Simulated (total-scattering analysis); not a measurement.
# Partial pair functions of liquid B₂O₃

The sample is liquid B₂O₃ at 1500 K, 70 atoms in a periodic box. The method: ab initio molecular dynamics, DFT, PBE, plane waves, PAW, Langevin thermostat, no spin, fixed volume, run in the unnamed code. The density is 1.43 g/cm³. All curves are averages over 0.7 ps. That is long enough for bond lengths and angles, too short for slow changes of the network. It starts from the last frame of a classical run.

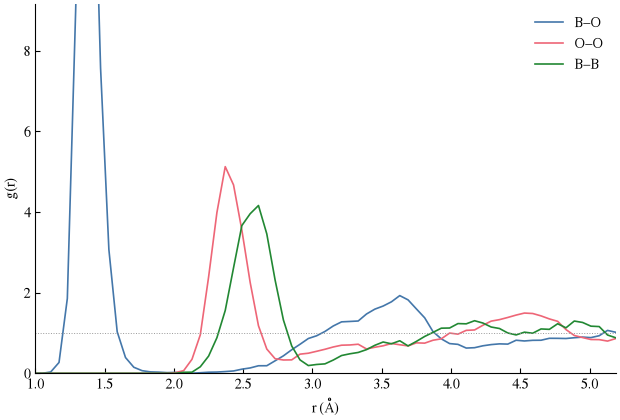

The first peak of B–O runs out of the frame, up to g = 17. The B–O curve has its first peak at 1.37 Å and its first minimum at 2.04 Å. Counting up to there gives 2.97 O atoms around each B. Seen from O there are 1.98 B: the same bonds, shared out over 1.50 times as many atoms. Between this shell and the next g(r) falls nearly to zero, so the count doesn't depend on the exact end. O–O and B–B pairs mostly aren't bonded: their first peaks are distances between second neighbours. Where g is still large at the end of a shell, the count depends much on where that end is set.

| pair a–b | first peak (Å) | end of the first shell (Å) | g there | b around a | a around b |
| --- | --- | --- | --- | --- | --- |
| B–O | 1.37 | 2.04 | 0.01 | 2.97 | 1.98 |
| O–O | 2.38 | 2.82 | 0.36 | 4.12 | 4.12 |
| B–B | 2.60 | 3.04 | 0.23 | 3.07 | 3.07 |

Values given without a source come from calculations.

Run time: 64 min on 4 threads of Arm Neoverse V2, shared host (unnamed code, dynamics of 917 steps, PBE, B2O3, 70 atoms, k-mesh 1×1×1, cutoff 420 eV).
